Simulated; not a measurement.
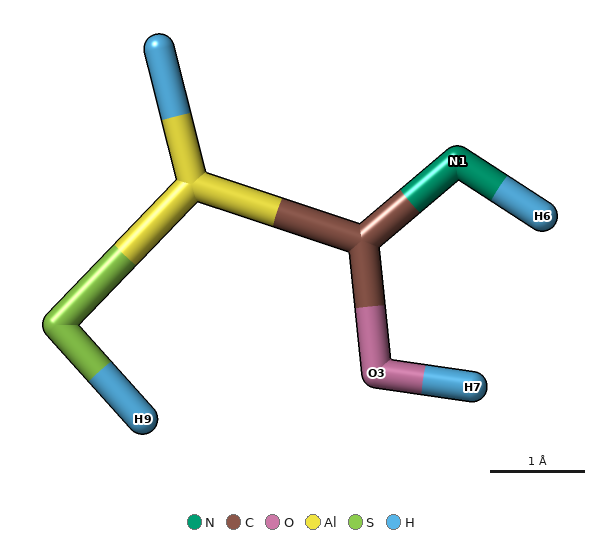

Figure 1. The starting structure (stick view, seen on its broad side; atoms are numbered from 1 in the order of the input). Sticks mark near contacts.

**CH4AlNOS: molecular dynamics (part 1 of 5)**

The run: molecular dynamics of CH4AlNOS. Method and program: UKS B3LYP-D4/STO-3G.

It belongs to a series of runs on one base structure; here: dynamics from the start. Figures and captions count atoms from 1; the log counts them from 0 in places.

**What the program printed**
```
Engine: dft, aarch64-unknown-linux-gnu
Functional definition: B3LYP
  parameter a0 = 0.2
  parameter ax = 0.72
  parameter ac = 0.81
  exchange = (1 - a0 - ax)*slater_x + ax*b88_x + a0*exact_x
  correlation = (1 - ac)*vwn_rpa_c + ac*lyp_c
507 factors; integrals over basis functions are off by at most 1.3e-5 eV
mean field evaluation 1: about -21807.4373 eV, gradient 2.3e1 eV
mean field evaluation 2: about -21799.6804 eV, gradient 4.4e1 eV
mean field evaluation 4: about -21811.0295 eV, gradient 2.4e0 eV
mean field evaluation 8: about -21811.0256 eV, gradient 3.1e-2 eV
mean field -21811.02562191 eV, -801.5404075609 hartree, gradient 3.6e-5 eV, S^2 0.000000; 0 other end points of the search recorded, 0 dependent functions left out
the calculation of the forces begins
reference -21811.02580310 eV, -801.5404142195 hartree; 27, 27 occupied and 10, 10 virtual orbitals, 507 factors
md step     0: t =     0.00 fs  T =  2000.0 K  F+E_penalty+E_count = -21811.35061086 eV  E_kin = 1.809640 eV  conserved = -21809.54097088 eV  (26 SCF iters)
these checks for a lower state are left out or cut short: starts, cluster_reference, orbital_swaps, neighbouring_geometries, increment
507 factors; integrals over basis functions are off by at most 1.3e-5 eV
mean field evaluation 16: about -21811.0622 eV, gradient 1.4e-3 eV
mean field -21811.02161242 eV, -801.5402602151 hartree, gradient 2.5e-5 eV, S^2 0.000000; 0 other end points of the search recorded, 0 dependent functions left out
the calculation of the forces begins
reference -21811.02179350 eV, -801.5402668697 hartree; 27, 27 occupied and 10, 10 virtual orbitals, 507 factors
md step     1: t =     0.25 fs  T =  1995.4 K  F+E_penalty+E_count = -21811.34639393 eV  E_kin = 1.805454 eV  conserved = -21809.54094000 eV  (30 SCF iters, 3 dispersion substeps)
[... from here on the SCF iterations and repeated set-up lines of each step are left out, up to the last step ...]
md step     2: t =     0.50 fs  T =  1982.2 K  F+E_penalty+E_count = -21811.33439893 eV  E_kin = 1.793510 eV  conserved = -21809.54088854 eV  (29 SCF iters, 3 dispersion substeps)
md step     3: t =     0.75 fs  T =  1961.2 K  F+E_penalty+E_count = -21811.31535252 eV  E_kin = 1.774528 eV  conserved = -21809.54082409 eV  (31 SCF iters, 3 dispersion substeps)
md step     4: t =     1.00 fs  T =  1933.5 K  F+E_penalty+E_count = -21811.29021027 eV  E_kin = 1.749459 eV  conserved = -21809.54075080 eV  (31 SCF iters, 3 dispersion substeps)
md step     5: t =     1.25 fs  T =  1900.3 K  F+E_penalty+E_count = -21811.26007525 eV  E_kin = 1.719401 eV  conserved = -21809.54067467 eV  (31 SCF iters, 3 dispersion substeps)
md step     6: t =     1.50 fs  T =  1862.8 K  F+E_penalty+E_count = -21811.22610770 eV  E_kin = 1.685507 eV  conserved = -21809.54060062 eV  (31 SCF iters, 3 dispersion substeps)
md step     7: t =     1.75 fs  T =  1822.4 K  F+E_penalty+E_count = -21811.18944466 eV  E_kin = 1.648912 eV  conserved = -21809.54053303 eV  (32 SCF iters, 3 dispersion substeps)
md step     8: t =     2.00 fs  T =  1780.1 K  F+E_penalty+E_count = -21811.15112959 eV  E_kin = 1.610654 eV  conserved = -21809.54047529 eV  (32 SCF iters, 3 dispersion substeps)
md step     9: t =     2.25 fs  T =  1736.9 K  F+E_penalty+E_count = -21811.11205603 eV  E_kin = 1.571626 eV  conserved = -21809.54042983 eV  (26 SCF iters, 3 dispersion substeps)
md step    10: t =     2.50 fs  T =  1693.7 K  F+E_penalty+E_count = -21811.07292663 eV  E_kin = 1.532528 eV  conserved = -21809.54039823 eV  (25 SCF iters, 3 dispersion substeps)
md step    11: t =     2.75 fs  T =  1651.0 K  F+E_penalty+E_count = -21811.03422766 eV  E_kin = 1.493846 eV  conserved = -21809.54038129 eV  (26 SCF iters, 3 dispersion substeps)
md step    12: t =     3.00 fs  T =  1609.0 K  F+E_penalty+E_count = -21810.99621850 eV  E_kin = 1.455840 eV  conserved = -21809.54037852 eV  (26 SCF iters, 3 dispersion substeps)
md step    13: t =     3.25 fs  T =  1567.8 K  F+E_penalty+E_count = -21810.95893719 eV  E_kin = 1.418549 eV  conserved = -21809.54038823 eV  (26 SCF iters, 3 dispersion substeps)
md step    14: t =     3.50 fs  T =  1527.2 K  F+E_penalty+E_count = -21810.92222128 eV  E_kin = 1.381813 eV  conserved = -21809.54040845 eV  (26 SCF iters, 3 dispersion substeps)
md step    15: t =     3.75 fs  T =  1486.8 K  F+E_penalty+E_count = -21810.88574229 eV  E_kin = 1.345305 eV  conserved = -21809.54043714 eV  (26 SCF iters, 3 dispersion substeps)
md step    16: t =     4.00 fs  T =  1446.2 K  F+E_penalty+E_count = -21810.84905098 eV  E_kin = 1.308581 eV  conserved = -21809.54047012 eV  (26 SCF iters, 3 dispersion substeps)
md step    17: t =     4.25 fs  T =  1404.8 K  F+E_penalty+E_count = -21810.81163844 eV  E_kin = 1.271136 eV  conserved = -21809.54050275 eV  (26 SCF iters, 3 dispersion substeps)
md step    18: t =     4.50 fs  T =  1362.1 K  F+E_penalty+E_count = -21810.77300464 eV  E_kin = 1.232475 eV  conserved = -21809.54052969 eV  (38 SCF iters, 3 dispersion substeps)
md step    19: t =     4.75 fs  T =  1317.6 K  F+E_penalty+E_count = -21810.73273552 eV  E_kin = 1.192188 eV  conserved = -21809.54054717 eV  (26 SCF iters, 3 dispersion substeps)
md step    20: t =     5.00 fs  T =  1271.0 K  F+E_penalty+E_count = -21810.69057539 eV  E_kin = 1.150025 eV  conserved = -21809.54055048 eV  (26 SCF iters, 3 dispersion substeps)
md step    21: t =     5.25 fs  T =  1222.3 K  F+E_penalty+E_count = -21810.64649635 eV  E_kin = 1.105960 eV  conserved = -21809.54053627 eV  (26 SCF iters, 3 dispersion substeps)
md step    22: t =     5.50 fs  T =  1171.8 K  F+E_penalty+E_count = -21810.60074804 eV  E_kin = 1.060245 eV  conserved = -21809.54050304 eV  (26 SCF iters, 3 dispersion substeps)
md step    23: t =     5.75 fs  T =  1120.0 K  F+E_penalty+E_count = -21810.55387861 eV  E_kin = 1.013427 eV  conserved = -21809.54045172 eV  (26 SCF iters, 3 dispersion substeps)
md step    24: t =     6.00 fs  T =  1068.0 K  F+E_penalty+E_count = -21810.50671710 eV  E_kin = 0.966331 eV  conserved = -21809.54038617 eV  (26 SCF iters, 3 dispersion substeps)
md step    25: t =     6.25 fs  T =  1016.8 K  F+E_penalty+E_count = -21810.46031153 eV  E_kin = 0.919999 eV  conserved = -21809.54031294 eV  (26 SCF iters, 3 dispersion substeps)
md step    26: t =     6.50 fs  T =   967.7 K  F+E_penalty+E_count = -21810.41582522 eV  E_kin = 0.875585 eV  conserved = -21809.54024060 eV  (26 SCF iters, 3 dispersion substeps)
md step    27: t =     6.75 fs  T =   922.0 K  F+E_penalty+E_count = -21810.37440256 eV  E_kin = 0.834225 eV  conserved = -21809.54017804 eV  (26 SCF iters, 3 dispersion substeps)
md step    28: t =     7.00 fs  T =   880.7 K  F+E_penalty+E_count = -21810.33702738 eV  E_kin = 0.796893 eV  conserved = -21809.54013398 eV  (26 SCF iters, 3 dispersion substeps)
md step    29: t =     7.25 fs  T =   844.7 K  F+E_penalty+E_count = -21810.30439564 eV  E_kin = 0.764282 eV  conserved = -21809.54011346 eV  (27 SCF iters, 3 dispersion substeps)
md step    30: t =     7.50 fs  T =   814.2 K  F+E_penalty+E_count = -21810.27684267 eV  E_kin = 0.736716 eV  conserved = -21809.54012632 eV  (26 SCF iters, 3 dispersion substeps)
md step    31: t =     7.75 fs  T =   789.3 K  F+E_penalty+E_count = -21810.25428596 eV  E_kin = 0.714133 eV  conserved = -21809.54015291 eV  (26 SCF iters, 3 dispersion substeps)
md step    32: t =     8.00 fs  T =   769.3 K  F+E_penalty+E_count = -21810.23631679 eV  E_kin = 0.696121 eV  conserved = -21809.54019594 eV  (26 SCF iters, 3 dispersion substeps)
md step    33: t =     8.25 fs  T =   753.8 K  F+E_penalty+E_count = -21810.22225881 eV  E_kin = 0.682012 eV  conserved = -21809.54024726 eV  (26 SCF iters, 3 dispersion substeps)
md step    34: t =     8.50 fs  T =   741.6 K  F+E_penalty+E_count = -21810.21130005 eV  E_kin = 0.671001 eV  conserved = -21809.54029873 eV  (27 SCF iters, 3 dispersion substeps)
md step    35: t =     8.75 fs  T =   731.9 K  F+E_penalty+E_count = -21810.20261966 eV  E_kin = 0.662276 eV  conserved = -21809.54034343 eV  (26 SCF iters, 3 dispersion substeps)
md step    36: t =     9.00 fs  T =   724.0 K  F+E_penalty+E_count = -21810.19549564 eV  E_kin = 0.655120 eV  conserved = -21809.54037610 eV  (25 SCF iters, 3 dispersion substeps)
md step    37: t =     9.25 fs  T =   717.3 K  F+E_penalty+E_count = -21810.18938151 eV  E_kin = 0.648985 eV  conserved = -21809.54039607 eV  (25 SCF iters, 3 dispersion substeps)
md step    38: t =     9.50 fs  T =   711.2 K  F+E_penalty+E_count = -21810.18393703 eV  E_kin = 0.643534 eV  conserved = -21809.54040294 eV  (26 SCF iters, 3 dispersion substeps)
md step    39: t =     9.75 fs  T =   705.8 K  F+E_penalty+E_count = -21810.17902959 eV  E_kin = 0.638631 eV  conserved = -21809.54039879 eV  (26 SCF iters, 3 dispersion substeps)
md step    40: t =    10.00 fs  T =   701.0 K  F+E_penalty+E_count = -21810.17470440 eV  E_kin = 0.634318 eV  conserved = -21809.54038639 eV  (26 SCF iters, 3 dispersion substeps)
md step    41: t =    10.25 fs  T =   697.1 K  F+E_penalty+E_count = -21810.17114002 eV  E_kin = 0.630771 eV  conserved = -21809.54036936 eV  (26 SCF iters, 3 dispersion substeps)
md step    42: t =    10.50 fs  T =   694.3 K  F+E_penalty+E_count = -21810.16859587 eV  E_kin = 0.628245 eV  conserved = -21809.54035078 eV  (26 SCF iters, 3 dispersion substeps)
md step    43: t =    10.75 fs  T =   693.0 K  F+E_penalty+E_count = -21810.16736273 eV  E_kin = 0.627029 eV  conserved = -21809.54033332 eV  (26 SCF iters, 3 dispersion substeps)
md step    44: t =    11.00 fs  T =   693.4 K  F+E_penalty+E_count = -21810.16771940 eV  E_kin = 0.627400 eV  conserved = -21809.54031907 eV  (26 SCF iters, 3 dispersion substeps)
md step    45: t =    11.25 fs  T =   695.8 K  F+E_penalty+E_count = -21810.16989846 eV  E_kin = 0.629589 eV  conserved = -21809.54030961 eV  (26 SCF iters, 3 dispersion substeps)
md step    46: t =    11.50 fs  T =   700.4 K  F+E_penalty+E_count = -21810.17406100 eV  E_kin = 0.633755 eV  conserved = -21809.54030573 eV  (26 SCF iters, 3 dispersion substeps)
md step    47: t =    11.75 fs  T =   707.3 K  F+E_penalty+E_count = -21810.18028043 eV  E_kin = 0.639972 eV  conserved = -21809.54030807 eV  (26 SCF iters, 3 dispersion substeps)
md step    48: t =    12.00 fs  T =   716.4 K  F+E_penalty+E_count = -21810.18853234 eV  E_kin = 0.648215 eV  conserved = -21809.54031685 eV  (29 SCF iters, 3 dispersion substeps)
md step    49: t =    12.25 fs  T =   727.6 K  F+E_penalty+E_count = -21810.19869024 eV  E_kin = 0.658358 eV  conserved = -21809.54033198 eV  (26 SCF iters, 3 dispersion substeps)
md step    50: t =    12.50 fs  T =   740.7 K  F+E_penalty+E_count = -21810.21052666 eV  E_kin = 0.670173 eV  conserved = -21809.54035355 eV  (26 SCF iters, 3 dispersion substeps)
md step    51: t =    12.75 fs  T =   755.2 K  F+E_penalty+E_count = -21810.22371714 eV  E_kin = 0.683337 eV  conserved = -21809.54038028 eV  (24 SCF iters, 3 dispersion substeps)
md step    52: t =    13.00 fs  T =   770.8 K  F+E_penalty+E_count = -21810.23785349 eV  E_kin = 0.697442 eV  conserved = -21809.54041140 eV  (31 SCF iters, 3 dispersion substeps)
md step    53: t =    13.25 fs  T =   786.9 K  F+E_penalty+E_count = -21810.25246113 eV  E_kin = 0.712016 eV  conserved = -21809.54044523 eV  (32 SCF iters, 3 dispersion substeps)
md step    54: t =    13.50 fs  T =   803.0 K  F+E_penalty+E_count = -21810.26702762 eV  E_kin = 0.726547 eV  conserved = -21809.54048028 eV  (32 SCF iters, 3 dispersion substeps)
md step    55: t =    13.75 fs  T =   818.4 K  F+E_penalty+E_count = -21810.28103668 eV  E_kin = 0.740525 eV  conserved = -21809.54051214 eV  (31 SCF iters, 3 dispersion substeps)
md step    56: t =    14.00 fs  T =   832.7 K  F+E_penalty+E_count = -21810.29401916 eV  E_kin = 0.753481 eV  conserved = -21809.54053847 eV  (32 SCF iters, 3 dispersion substeps)
md step    57: t =    14.25 fs  T =   845.5 K  F+E_penalty+E_count = -21810.30560154 eV  E_kin = 0.765046 eV  conserved = -21809.54055538 eV  (32 SCF iters, 3 dispersion substeps)
md step    58: t =    14.50 fs  T =   856.5 K  F+E_penalty+E_count = -21810.31556091 eV  E_kin = 0.775001 eV  conserved = -21809.54056013 eV  (31 SCF iters, 3 dispersion substeps)
md step    59: t =    14.75 fs  T =   865.7 K  F+E_penalty+E_count = -21810.32386881 eV  E_kin = 0.783318 eV  conserved = -21809.54055084 eV  (31 SCF iters, 3 dispersion substeps)
md step    60: t =    15.00 fs  T =   873.3 K  F+E_penalty+E_count = -21810.33071780 eV  E_kin = 0.790190 eV  conserved = -21809.54052747 eV  (31 SCF iters, 3 dispersion substeps)
md step    61: t =    15.25 fs  T =   879.8 K  F+E_penalty+E_count = -21810.33651917 eV  E_kin = 0.796027 eV  conserved = -21809.54049235 eV  (31 SCF iters, 3 dispersion substeps)
md step    62: t =    15.50 fs  T =   885.7 K  F+E_penalty+E_count = -21810.34186465 eV  E_kin = 0.801415 eV  conserved = -21809.54045004 eV  (31 SCF iters, 3 dispersion substeps)
md step    63: t =    15.75 fs  T =   891.9 K  F+E_penalty+E_count = -21810.34745224 eV  E_kin = 0.807045 eV  conserved = -21809.54040713 eV  (30 SCF iters, 3 dispersion substeps)
md step    64: t =    16.00 fs  T =   899.2 K  F+E_penalty+E_count = -21810.35398369 eV  E_kin = 0.813612 eV  conserved = -21809.54037140 eV  (31 SCF iters, 3 dispersion substeps)
md step    65: t =    16.25 fs  T =   908.1 K  F+E_penalty+E_count = -21810.36204834 eV  E_kin = 0.821700 eV  conserved = -21809.54034882 eV  (25 SCF iters, 3 dispersion substeps)
md step    66: t =    16.50 fs  T =   919.2 K  F+E_penalty+E_count = -21810.37202152 eV  E_kin = 0.831678 eV  conserved = -21809.54034389 eV  (25 SCF iters, 3 dispersion substeps)
md step    67: t =    16.75 fs  T =   932.4 K  F+E_penalty+E_count = -21810.38399426 eV  E_kin = 0.843636 eV  conserved = -21809.54035785 eV  (25 SCF iters, 3 dispersion substeps)
md step    68: t =    17.00 fs  T =   947.6 K  F+E_penalty+E_count = -21810.39775506 eV  E_kin = 0.857366 eV  conserved = -21809.54038896 eV  (27 SCF iters, 3 dispersion substeps)
md step    69: t =    17.25 fs  T =   964.2 K  F+E_penalty+E_count = -21810.41282491 eV  E_kin = 0.872394 eV  conserved = -21809.54043118 eV  (25 SCF iters, 3 dispersion substeps)
md step    70: t =    17.50 fs  T =   981.5 K  F+E_penalty+E_count = -21810.42853413 eV  E_kin = 0.888066 eV  conserved = -21809.54046778 eV  (24 SCF iters, 3 dispersion substeps)
md step    71: t =    17.75 fs  T =   998.7 K  F+E_penalty+E_count = -21810.44417232 eV  E_kin = 0.903662 eV  conserved = -21809.54051041 eV  (24 SCF iters, 3 dispersion substeps)
md step    72: t =    18.00 fs  T =  1015.1 K  F+E_penalty+E_count = -21810.45904863 eV  E_kin = 0.918505 eV  conserved = -21809.54054355 eV  (24 SCF iters, 3 dispersion substeps)
md step    73: t =    18.25 fs  T =  1030.1 K  F+E_penalty+E_count = -21810.47262960 eV  E_kin = 0.932066 eV  conserved = -21809.54056361 eV  (24 SCF iters, 3 dispersion substeps)
md step    74: t =    18.50 fs  T =  1043.3 K  F+E_penalty+E_count = -21810.48459355 eV  E_kin = 0.944026 eV  conserved = -21809.54056756 eV  (24 SCF iters, 3 dispersion substeps)
md step    75: t =    18.75 fs  T =  1054.7 K  F+E_penalty+E_count = -21810.49486124 eV  E_kin = 0.954304 eV  conserved = -21809.54055719 eV  (24 SCF iters, 3 dispersion substeps)
md step    76: t =    19.00 fs  T =  1064.4 K  F+E_penalty+E_count = -21810.50358104 eV  E_kin = 0.963046 eV  conserved = -21809.54053487 eV  (25 SCF iters, 3 dispersion substeps)
md step    77: t =    19.25 fs  T =  1072.7 K  F+E_penalty+E_count = -21810.51109022 eV  E_kin = 0.970585 eV  conserved = -21809.54050504 eV  (25 SCF iters, 3 dispersion substeps)
md step    78: t =    19.50 fs  T =  1080.2 K  F+E_penalty+E_count = -21810.51785352 eV  E_kin = 0.977382 eV  conserved = -21809.54047172 eV  (25 SCF iters, 3 dispersion substeps)
md step    79: t =    19.75 fs  T =  1087.5 K  F+E_penalty+E_count = -21810.52439685 eV  E_kin = 0.983958 eV  conserved = -21809.54043908 eV  (25 SCF iters, 3 dispersion substeps)
md step    80: t =    20.00 fs  T =  1095.1 K  F+E_penalty+E_count = -21810.53124101 eV  E_kin = 0.990830 eV  conserved = -21809.54041080 eV  (25 SCF iters, 3 dispersion substeps)
md step    81: t =    20.25 fs  T =  1103.5 K  F+E_penalty+E_count = -21810.53884453 eV  E_kin = 0.998454 eV  conserved = -21809.54039082 eV  (25 SCF iters, 3 dispersion substeps)
md step    82: t =    20.50 fs  T =  1113.1 K  F+E_penalty+E_count = -21810.54755289 eV  E_kin = 1.007174 eV  conserved = -21809.54037877 eV  (25 SCF iters, 3 dispersion substeps)
md step    83: t =    20.75 fs  T =  1124.2 K  F+E_penalty+E_count = -21810.55757263 eV  E_kin = 1.017196 eV  conserved = -21809.54037691 eV  (25 SCF iters, 3 dispersion substeps)
md step    84: t =    21.00 fs  T =  1136.8 K  F+E_penalty+E_count = -21810.56894718 eV  E_kin = 1.028562 eV  conserved = -21809.54038560 eV  (25 SCF iters, 3 dispersion substeps)
md step    85: t =    21.25 fs  T =  1150.7 K  F+E_penalty+E_count = -21810.58155082 eV  E_kin = 1.041147 eV  conserved = -21809.54040428 eV  (25 SCF iters, 3 dispersion substeps)
md step    86: t =    21.50 fs  T =  1165.6 K  F+E_penalty+E_count = -21810.59509346 eV  E_kin = 1.054661 eV  conserved = -21809.54043218 eV  (25 SCF iters, 3 dispersion substeps)
md step    87: t =    21.75 fs  T =  1181.1 K  F+E_penalty+E_count = -21810.60913429 eV  E_kin = 1.068666 eV  conserved = -21809.54046793 eV  (25 SCF iters, 3 dispersion substeps)
md step    88: t =    22.00 fs  T =  1196.5 K  F+E_penalty+E_count = -21810.62310519 eV  E_kin = 1.082595 eV  conserved = -21809.54050993 eV  (30 SCF iters, 3 dispersion substeps)
md step    89: t =    22.25 fs  T =  1211.1 K  F+E_penalty+E_count = -21810.63634095 eV  E_kin = 1.095786 eV  conserved = -21809.54055504 eV  (30 SCF iters, 3 dispersion substeps)
md step    90: t =    22.50 fs  T =  1224.0 K  F+E_penalty+E_count = -21810.64812144 eV  E_kin = 1.107521 eV  conserved = -21809.54060070 eV  (28 SCF iters, 3 dispersion substeps)
md step    91: t =    22.75 fs  T =  1234.6 K  F+E_penalty+E_count = -21810.65771870 eV  E_kin = 1.117075 eV  conserved = -21809.54064369 eV  (30 SCF iters, 3 dispersion substeps)
md step    92: t =    23.00 fs  T =  1242.0 K  F+E_penalty+E_count = -21810.66445245 eV  E_kin = 1.123773 eV  conserved = -21809.54067988 eV  (30 SCF iters, 3 dispersion substeps)
md step    93: t =    23.25 fs  T =  1245.6 K  F+E_penalty+E_count = -21810.66775259 eV  E_kin = 1.127047 eV  conserved = -21809.54070525 eV  (30 SCF iters, 3 dispersion substeps)
md step    94: t =    23.50 fs  T =  1245.0 K  F+E_penalty+E_count = -21810.66722246 eV  E_kin = 1.126507 eV  conserved = -21809.54071588 eV  (30 SCF iters, 3 dispersion substeps)
md step    95: t =    23.75 fs  T =  1240.0 K  F+E_penalty+E_count = -21810.66269833 eV  E_kin = 1.121989 eV  conserved = -21809.54070886 eV  (30 SCF iters, 3 dispersion substeps)
md step    96: t =    24.00 fs  T =  1230.8 K  F+E_penalty+E_count = -21810.65429447 eV  E_kin = 1.113612 eV  conserved = -21809.54068235 eV  (30 SCF iters, 3 dispersion substeps)
md step    97: t =    24.25 fs  T =  1217.7 K  F+E_penalty+E_count = -21810.64242562 eV  E_kin = 1.101788 eV  conserved = -21809.54063736 eV  (30 SCF iters, 3 dispersion substeps)
md step    98: t =    24.50 fs  T =  1201.6 K  F+E_penalty+E_count = -21810.62779334 eV  E_kin = 1.087215 eV  conserved = -21809.54057812 eV  (30 SCF iters, 3 dispersion substeps)
md step    99: t =    24.75 fs  T =  1183.5 K  F+E_penalty+E_count = -21810.61132761 eV  E_kin = 1.070818 eV  conserved = -21809.54050965 eV  (31 SCF iters, 3 dispersion substeps)
md step   100: t =    25.00 fs  T =  1164.5 K  F+E_penalty+E_count = -21810.59409176 eV  E_kin = 1.053651 eV  conserved = -21809.54044059 eV  (30 SCF iters, 3 dispersion substeps)
md step   101: t =    25.25 fs  T =  1145.8 K  F+E_penalty+E_count = -21810.57715016 eV  E_kin = 1.036770 eV  conserved = -21809.54038057 eV  (31 SCF iters, 3 dispersion substeps)
md step   102: t =    25.50 fs  T =  1128.5 K  F+E_penalty+E_count = -21810.56142760 eV  E_kin = 1.021086 eV  conserved = -21809.54034145 eV  (31 SCF iters, 3 dispersion substeps)
md step   103: t =    25.75 fs  T =  1113.2 K  F+E_penalty+E_count = -21810.54756710 eV  E_kin = 1.007245 eV  conserved = -21809.54032218 eV  (29 SCF iters, 3 dispersion substeps)
md step   104: t =    26.00 fs  T =  1100.3 K  F+E_penalty+E_count = -21810.53586431 eV  E_kin = 0.995537 eV  conserved = -21809.54032746 eV  (26 SCF iters, 3 dispersion substeps)
```

The B3LYP-D4/STO-3G dynamics run behind this (9 atoms in its input) needed 15 min of wall time on one thread of Arm Neoverse N1, with a peak memory of 0.14 GiB. Command: `dft run input.yaml --threads 1 --pin off --max-ram 2048MiB --backend cpu --events-out ev --progress --plain --runs-dir out`. The host was shared with other jobs. The program was a development build.
